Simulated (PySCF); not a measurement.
# C3H6BCl: the cost of one run

Computed with PySCF 2.14.0, with density-fitted response routines of our own, on a single molecule in the gas phase. Atoms are numbered from 0 throughout.

## 1. The molecule as given

11 atoms, charge 0, multiplicity 1; geometry from: GFN2-xTB. The atoms were then displaced at random by about 0.01 Å, so the start is not that level's minimum.

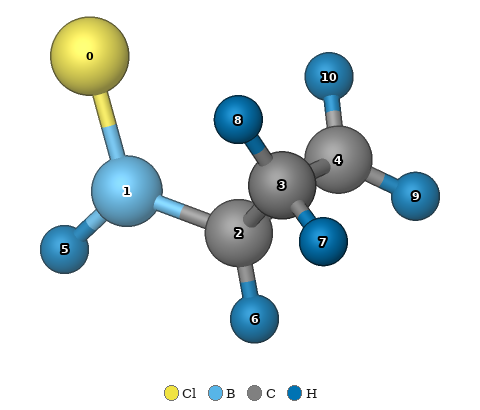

As it starts; chlorine yellow, boron blue, carbon grey, hydrogen blue, atoms numbered; sticks join atoms by distance.

## 2. Optimising the geometry at PBE0-D3(BJ)/def2-SVP

The job: settings as JSON, then the geometry in Å.

```
{"job": {"xc": "PBE0", "basis": "def2-SVP", "d3": "d3bj", "grid": 1, "shake": 0.01, "kind": "geom"}, "charge": 0, "multiplicity": 1}
Cl     1.761100    -0.861910     1.605710
B      1.545470    -0.536610    -0.064090
C      0.187390     0.009020    -0.604610
C     -0.594240     0.977330     0.234820
C     -1.113620    -0.414450     0.033180
H      2.460870    -0.744760    -0.768570
H      0.151620     0.183040    -1.664390
H     -1.101810     1.786310    -0.291960
H     -0.243560     1.256490     1.227320
H     -1.945700    -0.586950    -0.610450
H     -1.069400    -1.093330     0.887370
```

Command:

```console
$ OMP_NUM_THREADS=1 python probes_run.py task.json out
```

One launch serves the whole session: the jobs run in the order shown.

**Question.** How long does this first job take on 1 thread of Arm Neoverse V1, shared host, and how much memory does it need?

About 22 s, with a peak of 0.43 GiB.
